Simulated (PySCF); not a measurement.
NMR shielding calculation, with input and output: C₂H₅BrGeSi

System: C₂H₅BrGeSi.
Method: GIAO PW91/STO-3G NMR shielding, non-relativistic, gas phase (PySCF 2.14.0).

The geometry comes from this level: GFN2-xTB. It belongs to a series of runs on one base structure; here: PW91/STO-3G; guess huckel; aux def2-universal-jkfit. Figures and captions count atoms from 1; the log counts them from 0 in places.

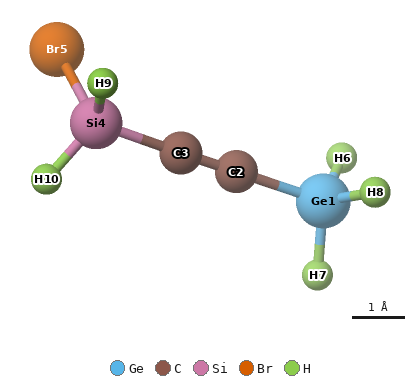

*The input geometry (ball-and-stick view, seen at a tilt; atoms are numbered from 1 in the order of the input). Sticks mark near contacts.*

Bond lengths as drawn: Br–Si 2.23 Å, C–C 1.21 Å, C–Ge 1.90 Å, C–Si 1.84 Å, Ge–H 1.49 Å and H–Si 1.46 Å.

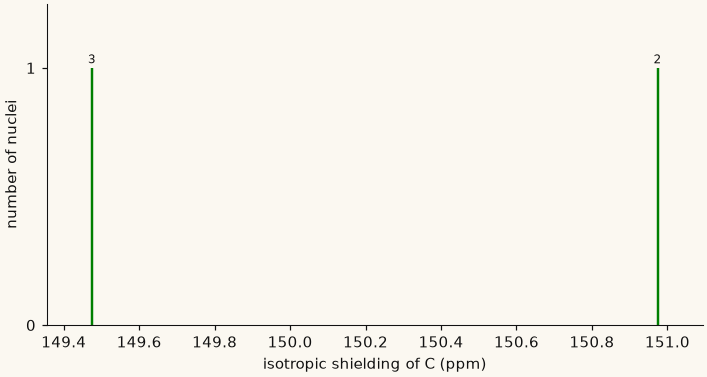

*Isotropic shieldings of the carbon nuclei in this fixed geometry, labelled by atom number; shielding grows to the right, so chemical shift grows to the left.*

The least shielded is C3 (149.5 ppm), the most shielded C2 (151.0 ppm).

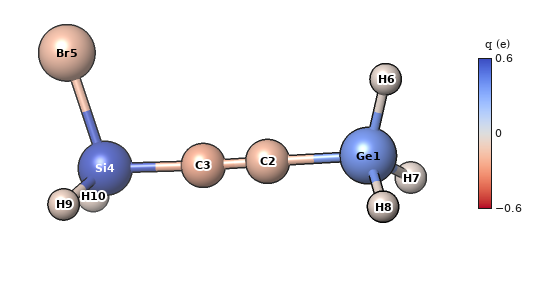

*Mulliken charges, as the colour of each atom (ball-and-stick view, seen at a tilt; atoms are numbered from 1 in the order of the input; Mulliken charges depend strongly on the basis).*

By element: Ge +0.39, C −0.25 to −0.20, Si +0.57, Br −0.19 and H −0.09 to −0.05 e.

These pictures come from the run below.

**Input file**
```
{"job": {"kind": "nmr", "xc": "PW91", "basis": "STO-3G", "pop": true, "scf": {"guess": "huckel", "aux": "def2-universal-jkfit"}}, "charge": 0, "multiplicity": 1}
Ge     2.456558     0.398206     0.317381
C      0.619387     0.061389    -0.005190
C     -0.553343    -0.155638    -0.216439
Si    -2.350388    -0.462875    -0.485943
Br    -3.396165     0.279237     1.338650
H      2.620425     0.826515     1.733212
H      2.903107     1.472972    -0.613707
H      3.211577    -0.860804     0.057627
H     -2.638292    -1.887365    -0.557708
H     -2.863985     0.333018    -1.590410
```

The first line tells a small driver script what to run in PySCF; the rest is the geometry in Å.

Launch command:
```bash
OMP_NUM_THREADS=1 python <driver script> task.json out
```

**What the program printed**
```
final grid: 87320 points
cycle   1  E = -4962.1116271625  dE = -2.754e+00  |g| = 1.787e+00  |ddm| = 9.020e+00
cycle   2  E = -4956.0448276626  dE =  6.067e+00  |g| = 3.830e+00  |ddm| = 9.377e+00
cycle   3  E = -4963.1307446262  dE = -7.086e+00  |g| = 1.001e+00  |ddm| = 8.237e+00
cycle   4  E = -4963.0726175191  dE =  5.813e-02  |g| = 1.197e+00  |ddm| = 2.545e+00
cycle   5  E = -4963.4674225910  dE = -3.948e-01  |g| = 3.982e-01  |ddm| = 1.534e+00
cycle   6  E = -4963.5161092604  dE = -4.869e-02  |g| = 5.504e-02  |ddm| = 5.735e-01
cycle   7  E = -4963.5171461859  dE = -1.037e-03  |g| = 1.973e-02  |ddm| = 1.339e-01
cycle   8  E = -4963.5172888246  dE = -1.426e-04  |g| = 4.835e-03  |ddm| = 4.063e-02
cycle   9  E = -4963.5172971207  dE = -8.296e-06  |g| = 7.726e-04  |ddm| = 7.515e-03
cycle  10  E = -4963.5172972866  dE = -1.659e-07  |g| = 2.845e-04  |ddm| = 1.018e-03
cycle  11  E = -4963.5172973095  dE = -2.292e-08  |g| = 4.462e-05  |ddm| = 3.074e-04
cycle  12  E = -4963.5172973100  dE = -5.402e-10  |g| = 1.198e-05  |ddm| = 5.354e-05
converged SCF energy = -4963.5172973100

GIAO shielding tensors (ppm)
atom      isotropic    diamagn.    paramagn.     s11        s22        s33       span
  0 Ge    2031.358    2726.052    -694.694   2007.254   2009.566   2077.253     69.999
  1 C      150.974     266.840    -115.866     92.939     94.013    265.969    173.031
  2 C      149.475     267.911    -118.436     86.246     92.301    269.877    183.632
  3 Si     552.291     868.773    -316.482    496.931    549.578    610.365    113.434
  4 Br    3092.347    3097.921      -5.574   2989.177   3118.066   3169.799    180.623
  5 H       31.172      31.463      -0.291     24.725     26.978     41.813     17.088
  6 H       31.156      31.303      -0.147     24.805     26.716     41.948     17.144
  7 H       31.162      31.267      -0.105     24.810     26.693     41.985     17.175
  8 H       30.369      30.316       0.053     25.732     27.980     37.396     11.665
  9 H       30.369      30.313       0.057     25.733     27.979     37.396     11.663
```

**Key numbers**

- outcome: converged
- total energy: −4963.517297 hartree
- HOMO: −3.60 eV
- LUMO: 2.40 eV
- dipole moment: 2.28 D
- isotropic shielding, Ge: 2031.4 ppm
- isotropic shielding, C: 149.5 to 151.0 ppm
- isotropic shielding, Si: 552.3 ppm
- isotropic shielding, Br: 3092.3 ppm
- isotropic shielding, H: 30.4 to 31.2 ppm
- hardware: 1 CPU thread, shared host
- wall time: 14 s
- peak memory: 0.39 GiB

**Notes**

Settings chosen away from the usual ones: PW91/STO-3G; guess huckel; aux def2-universal-jkfit. Spin–orbit coupling is left out, which matters for the heavy atoms.

Hardware used: one thread of Arm Neoverse N1. The machine was shared with other jobs.
